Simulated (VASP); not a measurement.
# Where the states of oxygen lie on Ag(100)

One oxygen atom for every 4 surface atoms of Ag(100), relaxed over three sites of a slab four layers thick. Calculated in VASP with the RPBE functional (a plane-wave cutoff of 440 eV and 4 × 4 × 1 k-points). The lines show the states on the oxygen atom, the grey areas the mean over the Ag atoms of the surface layer.

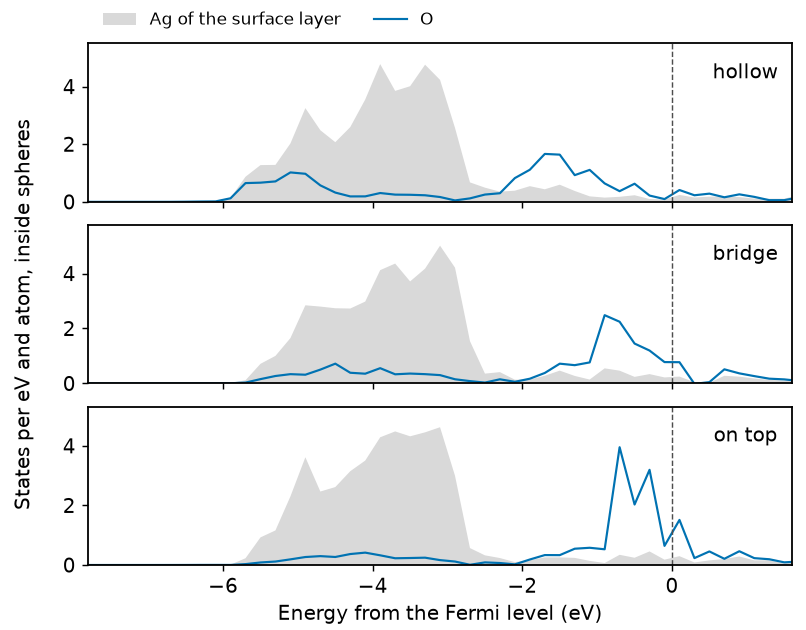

| site | energy above the lowest (eV) | shortest O–Ag distance (Å) | centre of the O states from −8 to 0 eV (eV) |
| --- | --- | --- | --- |
| hollow | 0.00 | 2.27 | −2.8 |
| bridge | 0.79 | 2.06 | −1.9 |
| on top | 1.81 | 1.95 | −1.4 |

Of these sites the hollow site has the lowest energy, 0.79 eV below the next, bridge. The centre of the oxygen states between −8 and 0 eV moves from −2.8 eV (hollow) to −1.4 eV (on top).

Run times and hardware (VASP, SCF, RPBE, Ag16O, 17 atoms, k-mesh 4×4×1, cutoff 440 eV): 3 runs, 89 s to 2.5 min each, on 4 MPI ranks of AMD EPYC 7R43 (Zen 3), shared host.
